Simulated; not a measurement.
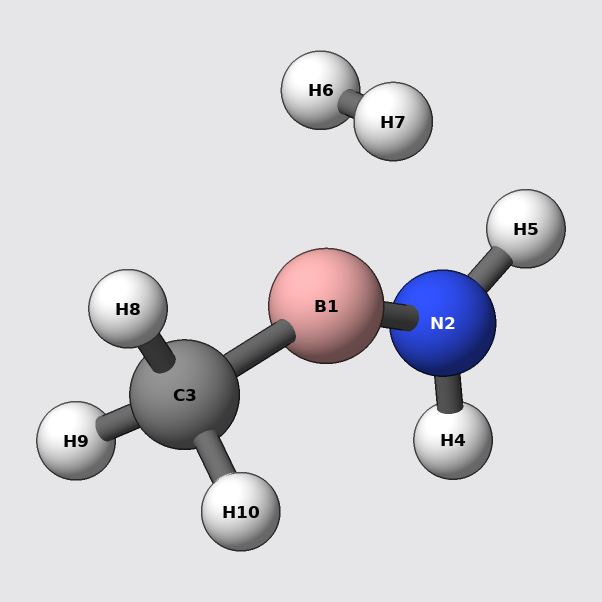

The questions are on Mulliken charges. Charge +1, singlet. The geometry was computed by an optimisation with PBE0-D4/def2-TZVP. No frequency run is at hand to confirm it as a minimum. Properties computed with RKS PBE0-D4/def2-TZVP.

> Which atom carries the highest charge (most positive or least negative)?

H4, H5 (0.31 e).

> And the lowest?

C3 (−0.37 e).

List the Mulliken charges.

```tsv
atom	value (e)
B1	0.07
N2	−0.26
C3	−0.37
H4	0.31
H5	0.31
H6	0.17
H7	0.17
H8	0.19
H9	0.21
H10	0.21
```

Mulliken values depend strongly on the basis set and can even reverse the polarity of a bond.

Time and hardware: the PBE0-D4/def2-TZVP run behind this (10 atoms in its input) took 14 s of wall time on 2 threads of Arm Neoverse V2. The host was shared with other jobs. The program was a development build.
